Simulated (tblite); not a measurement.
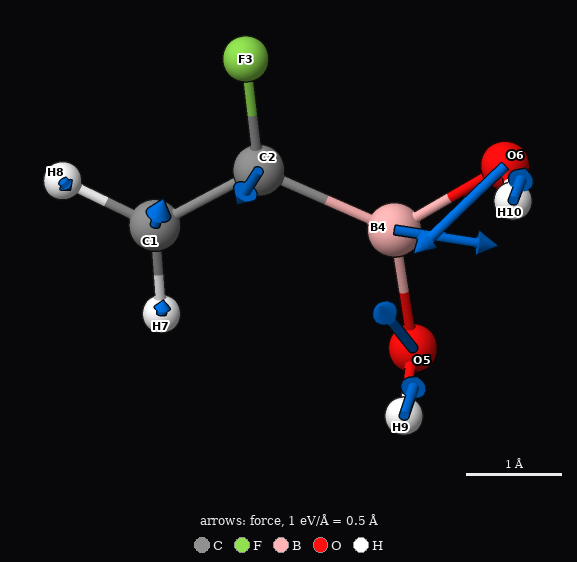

Starting geometry of C2H4BFO2 with the computed forces as blue arrows. The picture is a ball-and-stick view, seen at a tilt.

Method: GFN2-xTB geometry optimisation, gas phase (tblite 0.8.0). 

> Is this structure relaxed? If not, where do the atoms go?

It isn't relaxed: the largest force vector, on O5, is 2.92 eV/Å. The final displacements follow the starting forces only in part (cosine between the two patterns 0.43). The largest move after the best rigid fit is that of H9, 0.77 Å. By element the largest moves are H 0.77 Å, O 0.49 Å, B 0.31 Å, F 0.15 Å, C 0.14 Å. Among the contacts that change: B4–O6 1.462 → 1.347 Å, B4–O5 1.468 → 1.355 Å, O5–H9 0.995 → 0.958 Å, O6–H10 0.984 → 0.957 Å. Bond angles that change, for instance: B4–O6–H10 104.6° → 118.2°, B4–O5–H9 104.1° → 117.2°, O5–B4–O6 119.1° → 124.8°. Among other motions, groups turn about B4–O6 by about 90°, B4–O5 by about 90°. After 43 geometry steps the energy has fallen by 1.416 eV. Cost: 0.16 s on 1 thread of Arm Neoverse V1, on a shared host.
